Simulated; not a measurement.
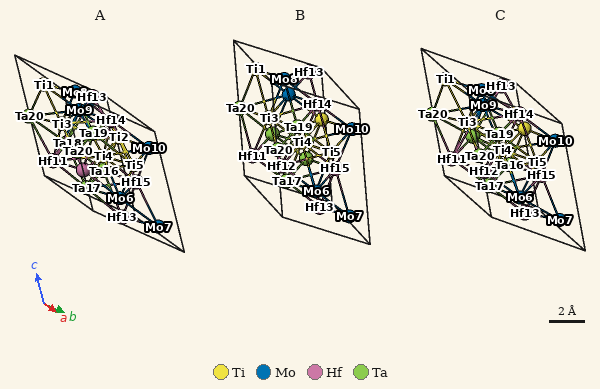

3 geometries from one relaxation of a crystal of HfTaTiMo (a generated structure, set up in P1) (coarse preliminary run), in shuffled order. A ball-and-stick model of the cell of the calculation (origin shifted), seen slightly off an axis.

Case: elements placed on the fcc lattice at random.

Level of theory: DFT PBE, scalar-relativistic, plane waves, PAW. Set-up: plane-wave cutoff 420 eV; k-point mesh 2 × 2 × 2; occupations gaussian; smearing width 0.1 eV; mesh shifted by (0.5, 0.5, 0.5); no spin polarisation; cell and atoms relaxed; force threshold 0.04 eV/Å; at most 50 steps.

**Put them in the order of the run, from the start to the converged end.**

B, C, A. They are steps 0, 4, 14, at +235 meV per atom, +124 meV per atom relative to the last. The largest move relative to the cell is that of Ti4, 0.27 Å along [2 3 −1]. Largest moves by element: Ti 0.27 Å, Hf 0.20 Å, Ta 0.18 Å, Mo 0.09 Å. The drawn cell changes as follows: a 7.854 → 8.552 Å (+8.9 %), b 7.854 → 8.583 Å (+9.3 %), c 7.854 → 7.223 Å (−8.0 %), α 106.6° → 119.7°, β 106.6° → 102.1°, γ 115.4° → 113.9°; the volume changes by −2.5 %. Near-neighbour distances that change, for instance: Hf13–Ta18 4.206 → 3.081 Å, Ti2–Hf12 4.190 → 3.140 Å, Ti1–Ta16 4.230 → 3.210 Å, Ti3–Mo6 4.191 → 3.183 Å. New bonds form: Hf13–Ta18 (4.21 → 3.08 Å), Hf14–Ta20 (4.23 → 3.24 Å), Mo9–Hf11 (4.16 → 3.32 Å), Mo9–Hf15 (4.16 → 3.28 Å). The space group stays P1 (No. 1). The energy falls by 235 meV per atom in 12 accepted moves (14 points after the start). Largest force component: 0.88 eV/Å at the start, 0.022 eV/Å at the end. The pressure goes from −0.10 to −0.04 GPa. At 2 points the geometry stayed and the basis and grid were re-selected for the new cell (energy shift of 1.9 meV per atom at most each time).

Limits of the set-up: the k-point mesh is coarse for a cell with partly filled bands.

Timing: the PBE cell relaxation behind this (20 atoms in its input) needed 5.5 min on 4 threads of Arm Neoverse V2, with a peak memory of 1.7 GiB. The command was `dft run input.yaml --threads 4 --pin off --max-ram 9216MiB --backend cpu --events-out ev --progress --plain --runs-dir out`. The host was shared, and the program was a development build.
